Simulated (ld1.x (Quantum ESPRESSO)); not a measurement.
# Tb: generating and testing an ultrasoft potential

Do these settings give a usable potential? It is generated, then checked for transferability, scattering, ghosts and hardness.

Method: ld1.x (Quantum ESPRESSO) 7.5, LDA (PW92), scalar-relativistic.

### 1 The atom and the settings

The settings as typed:

```json
{"element": "terbium (Tb, Z = 65)", "type": "ultrasoft", "frozen core": "[Kr] 4d10", "valence charge": "19", "reference configuration": "4f9 5s2 5p6 5d0 6s1.5 6p0 (charge +0.5)", "partial waves": "5s (bound): rcut 1.70, rcutus 2.15 bohr; 6s (bound): rcut 1.70, rcutus 2.15 bohr; 5p (bound): rcut 2.20, rcutus 3.00 bohr; 6p (bound, empty): rcut 2.20, rcutus 3.00 bohr; 5d (bound, empty): rcut 2.55, rcutus 3.35 bohr; 5d channel at 0.25 Ry: rcut 2.55, rcutus 3.35 bohr; 4f (bound): rcut 1.25, rcutus 1.50 bohr; 4f channel at 0.05 Ry: rcut 1.25, rcutus 1.50 bohr", "local potential": "all-electron potential smoothed inside 1.45 bohr (lloc = -1)", "core correction": "Bessel-smoothed model core inside 1.30 bohr", "augmentation charge": "built from norm-conserving waves at rcut, not smoothed further"}
```

An earlier all-electron run gives the scale for the radii.

All-electron outer shells of the reference configuration (LDA (PW92), scalar-relativistic, ld1.x):

```
shell  level (eV)  outermost node (bohr)  outermost maximum (bohr)
   4p     -282.83                   0.28                      0.53
   4d     -149.84                   0.26                      0.55
   5s      -50.72                   0.64                      1.18
   5p      -28.04                   0.69                      1.35
   6s       -6.35                   1.60                      3.36
   4f       -6.30                      –                      0.56
   5d       -4.20                   0.78                      2.09
   6p       -3.29                   1.94                      4.43
```

### 2 Generating the potential

File Tb.in:

```
 &input
   title='Tb', zed=65., rel=1, dft='PW', iswitch=3,
   config='[Xe] 4f9 5d0 6s1.5 6p0',
   nld=4, rlderiv=3.65, eminld=-6.0, emaxld=5.0, deld=0.02
 /
 &inputp
   pseudotype=3, tm=.true., lloc=-1, rcloc=1.45,
   nlcc=.true., new_core_ps=.true., rcore=1.30,
   file_pseudopw='Tb.UPF', file_wfcaegen='ae.wfc', file_wfcncgen='nc.wfc', file_beta='beta', file_chi='chi', file_wfcusgen='us.wfc'
 /
8
5S  1  0   2.00   0.00  1.70  2.15  0.0
6S  2  0   1.50   0.00  1.70  2.15  0.0
5P  2  1   6.00   0.00  2.20  3.00  0.0
6P  3  1   0.00   0.00  2.20  3.00  0.0
5D  3  2   0.00   0.00  2.55  3.35  0.0
5D  3  2   0.00   0.25  2.55  3.35  0.0
4F  4  3   9.00   0.00  1.25  1.50  0.0
4F  4  3   0.00   0.05  1.25  1.50  0.0
 &test
   configts(1)='4f9 5s2 5p6 5d0 6s1.5 6p0'
 /
```

On the command line:

```console
$ ld1.x < Tb.in > Tb.out
```

What the program wrote to Tb.out (without the banner and most projector matrices):

```text
     Program LD1 v.7.5
     --------------------------- All-electron run ----------------------------

     Tb
     scalar relativistic calculation

     atomic number is 65.00
     dft =PW   lsd =0 sic =0 latt =0  beta=0.20 tr2=1.0E-14
     Exchange-correlation= PW
                           (   1   4   0   0   0   0   0)
     mesh =1263 r(mesh) =  99.54529 a.u. xmin = -7.00 dx = 0.01250
     1 Ry =  13.60569312 eV, c = 137.03599908

     n l     nl                  e(Ry)          e(Ha)          e(eV)
     1 0     1S 1( 2.00)     -3808.4733     -1904.2366    -51816.9186
     2 0     2S 1( 2.00)      -631.5908      -315.7954     -8593.2307
     2 1     2P 1( 6.00)      -561.4796      -280.7398     -7639.3195
     3 0     3S 1( 2.00)      -140.2170       -70.1085     -1907.7496
     3 1     3P 1( 6.00)      -118.5968       -59.2984     -1613.5923
     4 0     4S 1( 2.00)       -27.9095       -13.9548      -379.7285
     4 1     4P 1( 6.00)       -20.7878       -10.3939      -282.8319
     3 2     3D 1(10.00)       -90.3704       -45.1852     -1229.5522
     5 0     5S 1( 2.00)        -3.7281        -1.8641       -50.7241
     5 1     5P 1( 6.00)        -2.0608        -1.0304       -28.0388
     4 2     4D 1(10.00)       -11.0130        -5.5065      -149.8400
     4 3     4F 1( 9.00)        -0.4634        -0.2317        -6.3053
     5 2     5D 1( 0.00)        -0.3089        -0.1545        -4.2029
     6 0     6S 1( 1.50)        -0.4665        -0.2333        -6.3471
     6 1     6P 1( 0.00)        -0.2417        -0.1209        -3.2888

     final scf error:  5.0E-15 reached in  27 iterations

     Etot =  -23402.244693 Ry,  -11701.122347 Ha, -318403.759686 eV

     Ekin =   25183.879936 Ry,   12591.939968 Ha,  342644.142052 eV
     Encl =  -57194.376305 Ry,  -28597.188152 Ha, -778169.132365 eV
     Eh   =    9104.367533 Ry,    4552.183766 Ha,  123871.230730 eV
     Exc  =    -496.115857 Ry,    -248.057928 Ha,   -6750.000104 eV

     normalization and overlap integrals

     s(1S/1S) =  1.000000  <r> =   0.0215  <r2> =    0.0006  r(max) =   0.0136
     s(2S/2S) =  1.000000  <r> =   0.0916  <r2> =    0.0099  r(max) =   0.0772
     s(2P/2P) =  1.000000  <r> =   0.0809  <r2> =    0.0080  r(max) =   0.0632
     s(3S/3S) =  1.000000  <r> =   0.2396  <r2> =    0.0656  r(max) =   0.2205
     s(3P/3P) =  1.000000  <r> =   0.2383  <r2> =    0.0658  r(max) =   0.2150
     s(4S/4S) =  1.000000  <r> =   0.5418  <r2> =    0.3314  r(max) =   0.5031
     s(4P/4P) =  1.000000  <r> =   0.5740  <r2> =    0.3750  r(max) =   0.5289
     s(3D/3D) =  1.000000  <r> =   0.2166  <r2> =    0.0551  r(max) =   0.1761
     s(5S/5S) =  1.000000  <r> =   1.3256  <r2> =    1.9808  r(max) =   1.1772
     s(5P/5P) =  1.000000  <r> =   1.5732  <r2> =    2.8231  r(max) =   1.3507
     s(4D/4D) =  1.000000  <r> =   0.6241  <r2> =    0.4524  r(max) =   0.5491
     s(4F/4F) =  1.000000  <r> =   0.9058  <r2> =    1.1426  r(max) =   0.5561
     s(5D/5D) =  1.000000  <r> =   3.0044  <r2> =   11.0929  r(max) =   2.0920
     s(6S/6S) =  1.000000  <r> =   3.8921  <r2> =   17.1195  r(max) =   3.3639
     s(6P/6P) =  1.000000  <r> =   5.1815  <r2> =   30.4192  r(max) =   4.4287

     ------------------------ End of All-electron run ------------------------

     --------------------- Generating US pseudopotential ---------------------

      Generating local potential from pseudized AE potential:
      Matching radius rcloc =   1.4500

      Local pseudo, rcloc= 1.456 Estimated cut-off energy=    11.68 Ry

      Computing core charge for nlcc:

       r > 1.30 : true rho core
      Core charge pseudized with two Bessel functions
      Integrated core pseudo-charge :   6.40

      Wfc   5S  rcut= 1.691  Using Troullier-Martins method
      Wfc-us  5S rcutus= 2.172  Estimated cut-off energy=    11.72 Ry

      Wfc   6S  rcut= 1.691  Using Troullier-Martins method
      Wfc-us  6S rcutus= 2.172  Estimated cut-off energy=    23.71 Ry

      Wfc   5P  rcut= 2.227  Using Troullier-Martins method
      Wfc-us  5P rcutus= 3.006  Estimated cut-off energy=     9.73 Ry

      Wfc   6P  rcut= 2.227  Using Troullier-Martins method
      Wfc-us  6P rcutus= 3.006  Estimated cut-off energy=    18.33 Ry

      Wfc   5D  rcut= 2.523  Using Troullier-Martins method
      Wfc-us  5D rcutus= 3.322  Estimated cut-off energy=    10.39 Ry

      Wfc   5D  rcut= 2.523  Using Troullier-Martins method
      Wfc-us  5D rcutus= 3.322  Estimated cut-off energy=    16.06 Ry

      Wfc   4F  rcut= 1.253  Using Troullier-Martins method
      Wfc-us  4F rcutus= 1.493  Estimated cut-off energy=    71.44 Ry

      Wfc   4F  rcut= 1.253  Using Troullier-Martins method
      Wfc-us  4F rcutus= 1.493  Estimated cut-off energy=    83.21 Ry

     ------------------- End of pseudopotential generation -------------------

     [... the all-electron block is printed once more ...]


     Computing logarithmic derivative in   3.64874

       Warning: n=2, l=1 expected 0 nodes, found 1
       Setting wfc to zero for this iteration
       (This warning will only be printed once per wavefunction)

     Computing logarithmic derivative in   3.64874
     Computing the partial wave expansion
     R is outside the sphere for l=    0 j= 0.00
     R is outside the sphere for l=    0 j= 0.00
     R is outside the sphere for l=    1 j= 0.00
     R is outside the sphere for l=    1 j= 0.00
     R is outside the sphere for l=    2 j= 0.00
     R is outside the sphere for l=    2 j= 0.00
     R is outside the sphere for l=    3 j= 0.00
     R is outside the sphere for l=    3 j= 0.00

     ---------------------- Testing the pseudopotential ----------------------

     Tb
     scalar relativistic calculation

     atomic number is 65.00   valence charge is 19.00
     dft =PW   lsd =0 sic =0 latt =0  beta=0.20 tr2=1.0E-14
     mesh =1263 r(mesh) =  99.54529 xmin = -7.00 dx = 0.01250

     n l     nl             e AE (Ry)        e PS (Ry)    De AE-PS (Ry)
     4 3     4F   1( 9.00)       -0.46343       -0.52958        0.06615  !
     1 0     5S   1( 2.00)       -3.72815       -3.78460        0.05645  !
     2 1     5P   1( 6.00)       -2.06081       -2.11359        0.05278  !
     3 2     5D   1( 0.00)       -0.30891       -0.34552        0.03661  !
     2 0     6S   1( 1.50)       -0.46650       -0.42836       -0.03814  !
     3 1     6P   1( 0.00)       -0.24172       -0.22760       -0.01412  !

     eps = 4.9E-15  iter = 17

     Etot =  -23402.244693 Ry,  -11701.122347 Ha, -318403.759686 eV
     Etotps =  -266.642152 Ry,    -133.321076 Ha,   -3627.851288 eV

     Ekin =      50.744557 Ry,      25.372279 Ha,     690.414871 eV
     Encl =    -614.688611 Ry,    -307.344306 Ha,   -8363.264612 eV
     Ehrt =     235.054509 Ry,     117.527255 Ha,    3198.079522 eV
     Ecxc =     -43.954780 Ry,     -21.977390 Ha,    -598.035243 eV
     (Ecc =     -11.444465 Ry,      -5.722232 Ha,    -155.709872 eV)
     Epseu=     106.202173 Ry,      53.101086 Ha,    1444.954175 eV

     ---------------------- End of pseudopotential test ----------------------
```

Wall time 3.5 s (1 thread of Neoverse-V1, shared host). (Generation and the later configuration tests together.)

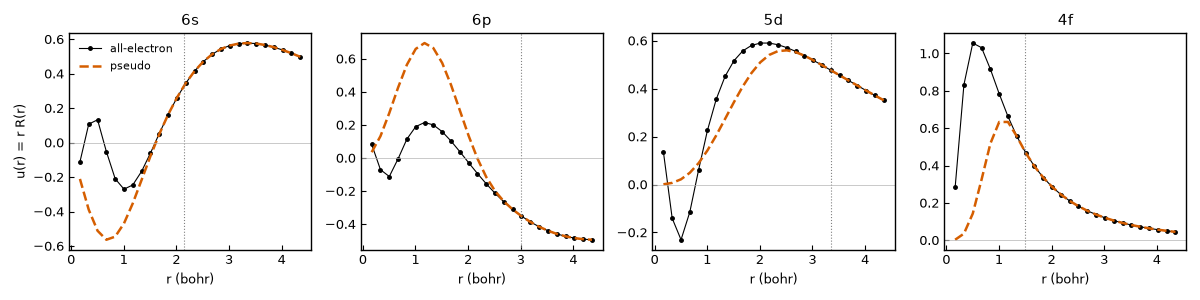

All-electron and pseudo partial waves (6s, 6p, 5d, 4f), with the matching radii dotted. The curves join 26 sampled radii, too few to resolve the innermost nodes.

(Part 1 of 2 ends here.)
